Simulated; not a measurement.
## Run report: Rb$_{2}$Y, geometry relaxation (part 1 of 3)

- system: Rb$_{2}$Y (6 atoms in the cell)
- method: DFT PBE, scalar-relativistic, plane waves, PAW, no spin polarisation

The structure was made by swapping elements on the sites of another compound; it need not be a known phase. It belongs to a series of runs on one base structure; here: Cu2Sb type (P4/nmm, No. 129). Figures and captions count atoms from 1; the log counts them from 0 in places.

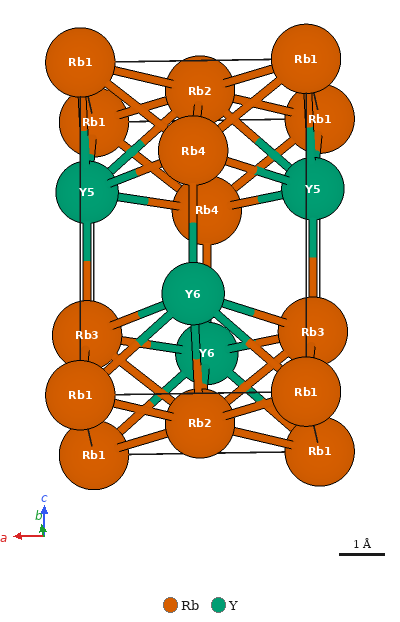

The starting structure (ball-and-stick view of the cell of the calculation, seen at an oblique angle; atoms are numbered from 1 in the order of the input). Near neighbours in the crystal (not all of them lie inside the picture): Rb has 8 Rb at 3.30 to 3.60 Å and 4 Y at 3.45 Å; Rb has 4 Rb at 3.30 Å and 5 Y at 3.34 to 3.61 Å; Y has 9 Rb at 3.34 to 3.61 Å.

**Input file**
```yaml
crystal:
  lattice:
    - [5.0906740426, 0.0, 0.0]
    - [0.0, 5.0906740426, 0.0]
    - [0.0, 0.0, 7.7673586157]
  atoms:
    - { symbol: Rb, position: [0.0, 0.0, 0.0] }
    - { symbol: Rb, position: [0.5, 0.5, 0.0] }
    - { symbol: Rb, position: [0.0, 0.5, 0.27] }
    - { symbol: Rb, position: [0.5, 0.0, 0.73] }
    - { symbol: "Y", position: [0.0, 0.5, 0.7] }
    - { symbol: "Y", position: [0.5, 0.0, 0.3] }
basis:
  ecutwfc: 420
kpoints:
  mp_grid: { grid: [4, 4, 2] }
hamiltonian:
  xc: pbe
scf:
  occupations: { method: gaussian, width: 0.1 }
  lower_state_search: "off"
output:
  forces: true
  stress: true
  eigenvalues: true
relax:
  adjacent_minimum: "off"
  f_tol: 0.04
  max_steps: 70
  cell: { stress_tol: 0.4 }
```

Command:
```bash
dft run input.yaml --threads 1 --pin off --max-ram 2560MiB --backend cpu --events-out ev --progress --plain --runs-dir out
```

**Log**
```
Engine: dft, aarch64-unknown-linux-gnu
Pseudopotentials: kind: paw
Pseudopotential: Rb, paw, valence charge 9, recommended cutoff 420 eV (normal), Rb.paw
Pseudopotential: Y, paw, valence charge 11, recommended cutoff 420 eV (normal), Y.paw
Functional definition: PBE
  parameter kappa = 0.804
  parameter beta = 0.06672455060314922
  exchange = pbe_x(kappa = kappa, mu = beta*pi^2/3)
  correlation = pbe_c(beta = beta)
Crystal: 6 atoms, lattice volume = 201.291 Å³
Basis set: ecut = 420 eV, 3961 PW (Γ), exchange–correlation on 72×72×108 points (8 copies of the dense FFT grid, shifted against one another)
Bands: 35, of which v1, the nominal top of the filled ones, is band 29 counted from 1 (28 counted from 0)
Symmetry: 16 space group operations
Space group: P4/nmm (ITA 129), of the structure as read, at distance tolerance 5.9e-5 Å
k-points: 12 of 32
Non-local potential: Rb, projectors of the file, l = 0: 3, l = 1: 2, l = 2: 2
Non-local potential: Y, projectors of the file, l = 0: 3, l = 1: 2, l = 2: 2, l = 3: 1
PAW form: soft (Blöchl's): semilocal exchange-correlation on the pseudo side does not see the compensation charge
PAW one-centre angular grid: Rb, 110 points (default); XC on 64 Gauss nodes
PAW one-centre angular grid: Y, 590 points (default); XC on 64 Gauss nodes
Initial density: superposition of atomic densities (neutral atoms: chi_scale 0, normalization atom), corrected by the library's trained network
Initial wavefunctions: pseudopotential atomic-orbital guess
Functional: x = pbe(κ = 0.804, μ = 0.2195149727645171), c = pbe(β = 0.06672455060314922)
SCF iter   1: F=—  HF=-20756.941243 eV  |F-HF|=—  |Δ(HF+E_count)|=         —  Δρ=4.95e-3  dr2=2.90e-1  ethr=1.77e-3  ⟨swp⟩=7.6  Hψ=2006  notcnv=0
preconditioner: auto → Kerker (q_TF=auto, 2.217 Å⁻¹)  [metal: Δε(μ)=0.043 eV  Ē_g=9.886 eV  σ=0.100 eV  W_gap=0.24  n_scr=36 (ndim 8)  ℏωp=15.3 eV  f_vac=0.000  D(μ)=14.74/eV (n_scr^D=152)]
SCF iter   2: F=—  HF=-20756.916022 eV  |F-HF|=—  |Δ(HF+E_count)|=   2.52e-2  Δρ=2.84e-3  dr2=1.04e-1  ethr=5.01e-4  ⟨swp⟩=1.0  Hψ=516  notcnv=0
SCF iter   3: F=—  HF=-20756.903382 eV  |F-HF|=—  |Δ(HF+E_count)|=   1.26e-2  Δρ=6.47e-4  dr2=1.63e-3  ethr=1.79e-4  ⟨swp⟩=2.0  Hψ=484  notcnv=0
SCF iter   4: F=—  HF=-20756.903176 eV  |F-HF|=—  |Δ(HF+E_count)|=   2.06e-4  Δρ=2.02e-4  dr2=3.63e-4  ethr=2.81e-6  ⟨swp⟩=2.1  Hψ=671  notcnv=0
SCF iter   5: F=—  HF=-20756.903138 eV  |F-HF|=—  |Δ(HF+E_count)|=   3.80e-5  Δρ=5.80e-5  dr2=1.73e-5  ethr=6.26e-7  ⟨swp⟩=2.0  Hψ=486  notcnv=0
SCF iter   6: F=—  HF=-20756.903343 eV  |F-HF|=—  |Δ(HF+E_count)|=   2.06e-4  Δρ=1.44e-5  dr2=1.29e-6  ethr=2.98e-8  ⟨swp⟩=2.2  Hψ=548  notcnv=0  defer=4
SCF iter   7: F=-20756.903343 eV  HF=-20756.903343 eV  |F-HF|=4.15e-9  |Δ(HF+E_count)|=   4.91e-8  Δρ=3.16e-6  dr2=3.25e-8  ethr=1.72e-10  ⟨swp⟩=7.2  Hψ=2161  notcnv=0
SCF 1 converged in 7 iterations: F = -20756.903343 eV  dr2 = 3.25e-8
  greatest PAW one-centre occupation: 0.994 electrons in one spin orbital (limit 2), on the Y atom at site 5 (counted from 0), in its partial waves of l = 0
relax step   1: F+E_penalty+E_count = -20756.90334335 eV  Δ(F+E_penalty+E_count) = +0.000e0 eV  max|allowed force component| = 1.584e0 eV/Å  Δτ_max = 0.0000 Å  P = +10.847 GPa  Ω = 201.291 Å³  (7 SCF iters, dr2 threshold 1.00e-7 eV, accepted)
Crystal: 6 atoms, lattice volume = 226.261 Å³
Basis set: ecut = 420 eV, 4427 PW (Γ), exchange–correlation on 72×72×108 points (8 copies of the dense FFT grid, shifted against one another)
Initial density: handed on by an earlier stage of this run
Initial wavefunctions: those handed on with the density
iter 1 solved again at ethr=5.47e-4 eV; its pass at ethr=3.10e-3 eV (dr2=3.18e-1 eV) is discarded
SCF iter   1: F=—  HF=-20758.822502 eV  |F-HF|=—  |Δ(HF+E_count)|=         —  Δρ=5.83e-3  dr2=3.15e-1  ethr=5.47e-4  ⟨swp⟩=1.0  Hψ=2089  notcnv=0
preconditioner: auto → Kerker (q_TF=auto, 2.175 Å⁻¹)  [metal: Δε(μ)=0.005 eV  Ē_g=9.663 eV  σ=0.100 eV  W_gap=0.03  n_scr=36 (ndim 8)  ℏωp=14.4 eV  f_vac=0.000  D(μ)=12.91/eV (n_scr^D=124)]
SCF iter   2: F=—  HF=-20758.791047 eV  |F-HF|=—  |Δ(HF+E_count)|=   3.15e-2  Δρ=3.54e-3  dr2=1.38e-1  ethr=5.43e-4  ⟨swp⟩=1.0  Hψ=420  notcnv=0
SCF iter   3: F=—  HF=-20758.770429 eV  |F-HF|=—  |Δ(HF+E_count)|=   2.06e-2  Δρ=7.72e-4  dr2=1.80e-3  ethr=2.39e-4  ⟨swp⟩=2.1  Hψ=496  notcnv=0
SCF iter   4: F=—  HF=-20758.770897 eV  |F-HF|=—  |Δ(HF+E_count)|=   4.68e-4  Δρ=2.23e-4  dr2=2.33e-4  ethr=3.10e-6  ⟨swp⟩=2.2  Hψ=659  notcnv=0
SCF iter   5: F=—  HF=-20758.771070 eV  |F-HF|=—  |Δ(HF+E_count)|=   1.73e-4  Δρ=7.50e-5  dr2=1.34e-5  ethr=4.01e-7  ⟨swp⟩=3.0  Hψ=731  notcnv=0
SCF iter   6: F=—  HF=-20758.771070 eV  |F-HF|=—  |Δ(HF+E_count)|=   7.78e-7  Δρ=1.72e-5  dr2=1.26e-6  ethr=2.32e-8  ⟨swp⟩=2.8  Hψ=740  notcnv=0
SCF iter   7: F=-20758.771070 eV  HF=-20758.771070 eV  |F-HF|=2.78e-9  |Δ(HF+E_count)|=   4.91e-8  Δρ=4.92e-6  dr2=9.28e-8  ethr=1.03e-9  ⟨swp⟩=7.2  Hψ=1907  notcnv=0
SCF 2 converged in 7 iterations: F = -20758.771070 eV  dr2 = 9.28e-8
relax step   2: F+E_penalty+E_count = -20758.77106956 eV  Δ(F+E_penalty+E_count) = -1.868e0 eV  max|allowed force component| = 1.076e0 eV/Å  Δτ_max = 0.1519 Å  P = +6.886 GPa  Ω = 226.261 Å³  energy of the carried Pulay correction = -4.335e-4 eV  (7 SCF iters, dr2 threshold 6.00e-7 eV, accepted)
[... from here on the SCF iterations and repeated set-up lines of each step are left out, up to the last step ...]
SCF 3 converged in 7 iterations: F = -20759.868703 eV  dr2 = 6.14e-8
relax step   3: F+E_penalty+E_count = -20759.86870315 eV  Δ(F+E_penalty+E_count) = -1.098e0 eV  max|allowed force component| = 6.049e-1 eV/Å  Δτ_max = 0.1424 Å  P = +4.452 GPa  Ω = 248.354 Å³  energy of the carried Pulay correction = -7.772e-4 eV  (7 SCF iters, dr2 threshold 6.00e-7 eV, accepted)
SCF 4 converged in 7 iterations: F = -20760.520905 eV  dr2 = 1.76e-7
relax step   4: F+E_penalty+E_count = -20760.52090455 eV  Δ(F+E_penalty+E_count) = -6.522e-1 eV  max|allowed force component| = 3.664e-1 eV/Å  Δτ_max = 0.0958 Å  P = +2.918 GPa  Ω = 268.773 Å³  energy of the carried Pulay correction = -1.067e-3 eV  (7 SCF iters, dr2 threshold 6.00e-7 eV, accepted)
SCF 5 converged in 6 iterations: F = -20760.943191 eV  dr2 = 2.59e-7
relax step   5: F+E_penalty+E_count = -20760.94319117 eV  Δ(F+E_penalty+E_count) = -4.223e-1 eV  max|allowed force component| = 2.187e-1 eV/Å  Δτ_max = 0.0807 Å  P = +1.786 GPa  Ω = 288.363 Å³  energy of the carried Pulay correction = -1.322e-3 eV  (6 SCF iters, dr2 threshold 6.00e-7 eV, accepted)
SCF 6 converged in 7 iterations: F = -20761.207917 eV  dr2 = 1.27e-7
relax step   6: F+E_penalty+E_count = -20761.20791683 eV  Δ(F+E_penalty+E_count) = -2.647e-1 eV  max|allowed force component| = 1.504e-1 eV/Å  Δτ_max = 0.0719 Å  P = +0.989 GPa  Ω = 305.283 Å³  energy of the carried Pulay correction = -1.527e-3 eV  (7 SCF iters, dr2 threshold 6.00e-7 eV, accepted)
SCF 7 converged in 7 iterations: F = -20761.405747 eV  dr2 = 1.44e-7
relax step   7: F+E_penalty+E_count = -20761.40574730 eV  Δ(F+E_penalty+E_count) = -1.978e-1 eV  max|allowed force component| = 7.580e-2 eV/Å  Δτ_max = 0.1253 Å  P = +0.621 GPa  Ω = 310.175 Å³  energy of the carried Pulay correction = -1.584e-3 eV  (7 SCF iters, dr2 threshold 6.00e-7 eV, accepted)
SCF 8 converged in 7 iterations: F = -20761.572579 eV  dr2 = 3.78e-8
relax step   8: F+E_penalty+E_count = -20761.57257918 eV  Δ(F+E_penalty+E_count) = -1.668e-1 eV  max|allowed force component| = 8.524e-2 eV/Å  Δτ_max = 0.0921 Å  P = +0.447 GPa  Ω = 309.492 Å³  energy of the carried Pulay correction = -1.576e-3 eV  (7 SCF iters, dr2 threshold 6.00e-7 eV, accepted)
SCF 9 converged in 6 iterations: F = -20761.713538 eV  dr2 = 2.88e-7
relax step   9: F+E_penalty+E_count = -20761.71353786 eV  Δ(F+E_penalty+E_count) = -1.410e-1 eV  max|allowed force component| = 4.362e-2 eV/Å  Δτ_max = 0.1172 Å  P = +0.469 GPa  Ω = 304.840 Å³  energy of the carried Pulay correction = -1.522e-3 eV  (6 SCF iters, dr2 threshold 6.00e-7 eV, accepted)
SCF 10 converged in 6 iterations: F = -20761.788568 eV  dr2 = 2.73e-7
relax step  10: F+E_penalty+E_count = -20761.78856776 eV  Δ(F+E_penalty+E_count) = -7.503e-2 eV  max|allowed force component| = 8.496e-2 eV/Å  Δτ_max = 0.0236 Å  P = +0.201 GPa  Ω = 306.513 Å³  energy of the carried Pulay correction = -1.542e-3 eV  (6 SCF iters, dr2 threshold 6.00e-7 eV, accepted)
SCF 11 converged in 7 iterations: F = -20761.795843 eV  dr2 = 7.85e-8
relax step  11: F+E_penalty+E_count = -20761.79584287 eV  Δ(F+E_penalty+E_count) = -7.275e-3 eV  max|allowed force component| = 1.400e-1 eV/Å  Δτ_max = 0.1021 Å  P = -0.145 GPa  Ω = 313.923 Å³  energy of the carried Pulay correction = -1.627e-3 eV  (7 SCF iters, dr2 threshold 6.00e-7 eV, accepted)
SCF 12 converged in 6 iterations: F = -20761.808908 eV  dr2 = 4.64e-7
relax step  12: F+E_penalty+E_count = -20761.80890805 eV  Δ(F+E_penalty+E_count) = -1.307e-2 eV  max|allowed force component| = 1.077e-2 eV/Å  Δτ_max = 0.0509 Å  P = -0.001 GPa  Ω = 309.277 Å³  energy of the carried Pulay correction = -1.574e-3 eV  (6 SCF iters, dr2 threshold 6.00e-7 eV, accepted)
SCF 13 converged in 7 iterations: F = -20762.074916 eV  dr2 = 2.81e-9
relax step  13: F+E_penalty+E_count = -20762.07491646 eV  Δ(F+E_penalty+E_count) = -2.660e-1 eV  max|allowed force component| = 1.998e-2 eV/Å  Δτ_max = 0.0000 Å  P = +0.823 GPa  Ω = 309.277 Å³  stress off target by 2.22e0 GPa  SCF on the basis re-selected at this cell (its energy is not comparable with the rows above)  (7 SCF iters)
SCF 14 converged in 7 iterations: F = -20762.211313 eV  dr2 = 7.67e-8
relax step  14: F+E_penalty+E_count = -20762.21131290 eV  Δ(F+E_penalty+E_count) = -1.364e-1 eV  max|allowed force component| = 6.758e-2 eV/Å  Δτ_max = 0.0328 Å  P = +0.676 GPa  Ω = 317.093 Å³  energy of the carried Pulay correction = -5.872e-5 eV  (7 SCF iters, dr2 threshold 6.00e-7 eV, accepted)
SCF 15 converged in 6 iterations: F = -20762.333477 eV  dr2 = 4.95e-7
relax step  15: F+E_penalty+E_count = -20762.33347658 eV  Δ(F+E_penalty+E_count) = -1.222e-1 eV  max|allowed force component| = 1.990e-2 eV/Å  Δτ_max = 0.0498 Å  P = +0.587 GPa  Ω = 325.755 Å³  energy of the carried Pulay correction = -1.324e-4 eV  (6 SCF iters, dr2 threshold 6.00e-7 eV, accepted)
SCF 16 converged in 7 iterations: F = -20762.438399 eV  dr2 = 1.17e-7
relax step  16: F+E_penalty+E_count = -20762.43839908 eV  Δ(F+E_penalty+E_count) = -1.049e-1 eV  max|allowed force component| = 4.794e-2 eV/Å  Δτ_max = 0.0288 Å  P = +0.442 GPa  Ω = 333.748 Å³  energy of the carried Pulay correction = -2.083e-4 eV  (7 SCF iters, dr2 threshold 6.00e-7 eV, accepted)
SCF 17 converged in 6 iterations: F = -20762.529105 eV  dr2 = 4.64e-7
relax step  17: F+E_penalty+E_count = -20762.52910532 eV  Δ(F+E_penalty+E_count) = -9.071e-2 eV  max|allowed force component| = 9.378e-2 eV/Å  Δτ_max = 0.0461 Å  P = +0.478 GPa  Ω = 340.253 Å³  energy of the carried Pulay correction = -2.755e-4 eV  (6 SCF iters, dr2 threshold 6.00e-7 eV, accepted)
SCF 18 converged in 7 iterations: F = -20762.614687 eV  dr2 = 1.30e-7
relax step  18: F+E_penalty+E_count = -20762.61468712 eV  Δ(F+E_penalty+E_count) = -8.558e-2 eV  max|allowed force component| = 8.286e-2 eV/Å  Δτ_max = 0.0422 Å  P = +0.439 GPa  Ω = 345.978 Å³  energy of the carried Pulay correction = -3.389e-4 eV  (7 SCF iters, dr2 threshold 6.00e-7 eV, accepted)
SCF 19 converged in 6 iterations: F = -20762.685200 eV  dr2 = 4.27e-7
relax step  19: F+E_penalty+E_count = -20762.68520044 eV  Δ(F+E_penalty+E_count) = -7.051e-2 eV  max|allowed force component| = 7.598e-2 eV/Å  Δτ_max = 0.0082 Å  P = +0.251 GPa  Ω = 352.869 Å³  energy of the carried Pulay correction = -4.221e-4 eV  (6 SCF iters, dr2 threshold 6.00e-7 eV, accepted)
SCF 20 converged in 8 iterations: F = -20762.746935 eV  dr2 = 2.53e-8
relax step  20: F+E_penalty+E_count = -20762.74693519 eV  Δ(F+E_penalty+E_count) = -6.173e-2 eV  max|allowed force component| = 1.573e-2 eV/Å  Δτ_max = 0.0610 Å  P = +0.281 GPa  Ω = 357.235 Å³  energy of the carried Pulay correction = -4.771e-4 eV  (8 SCF iters, dr2 threshold 6.00e-7 eV, accepted)
SCF 21 converged in 7 iterations: F = -20762.794794 eV  dr2 = 2.69e-7
relax step  21: F+E_penalty+E_count = -20762.79479370 eV  Δ(F+E_penalty+E_count) = -4.786e-2 eV  max|allowed force component| = 1.864e-2 eV/Å  Δτ_max = 0.0237 Å  P = +0.201 GPa  Ω = 363.246 Å³  energy of the carried Pulay correction = -5.588e-4 eV  (7 SCF iters, dr2 threshold 6.00e-7 eV, accepted)
SCF 22 converged in 8 iterations: F = -20762.833051 eV  dr2 = 7.72e-8
relax step  22: F+E_penalty+E_count = -20762.83305105 eV  Δ(F+E_penalty+E_count) = -3.826e-2 eV  max|allowed force component| = 5.214e-2 eV/Å  Δτ_max = 0.0401 Å  P = +0.106 GPa  Ω = 368.607 Å³  energy of the carried Pulay correction = -6.357e-4 eV  (8 SCF iters, dr2 threshold 6.00e-7 eV, accepted)
SCF 23 converged in 7 iterations: F = -20762.858807 eV  dr2 = 1.34e-7
relax step  23: F+E_penalty+E_count = -20762.85880670 eV  Δ(F+E_penalty+E_count) = -2.576e-2 eV  max|allowed force component| = 1.605e-2 eV/Å  Δτ_max = 0.0590 Å  P = +0.096 GPa  Ω = 371.866 Å³  energy of the carried Pulay correction = -6.809e-4 eV  (7 SCF iters, dr2 threshold 4.08e-7 eV, accepted)
SCF 24 converged in 9 iterations: F = -20762.861010 eV  dr2 = 4.63e-10
relax step  24: F+E_penalty+E_count = -20762.86101006 eV  Δ(F+E_penalty+E_count) = -2.203e-3 eV  max|allowed force component| = 3.303e-2 eV/Å  Δτ_max = 0.0175 Å  P = +0.024 GPa  Ω = 376.859 Å³  energy of the carried Pulay correction = -7.527e-4 eV  (9 SCF iters, accepted)
SCF 25 converged in 7 iterations: F = -20762.898136 eV  dr2 = 5.90e-10
relax step  25: F+E_penalty+E_count = -20762.89813619 eV  Δ(F+E_penalty+E_count) = -3.713e-2 eV  max|allowed force component| = 3.371e-2 eV/Å  Δτ_max = 0.0000 Å  P = +0.150 GPa  Ω = 376.859 Å³  stress off target by 4.21e-1 GPa  SCF on the basis re-selected at this cell (its energy is not comparable with the rows above)  (7 SCF iters)
SCF 26 converged in 6 iterations: F = -20762.911642 eV  dr2 = 1.82e-7
```

Run time: the PBE cell relaxation behind this (6 atoms in its input) needed 3.7 min on one thread of Arm Neoverse V1, with a peak memory of 0.56 GiB. The host was shared, so the time is rough. The program was a development build.
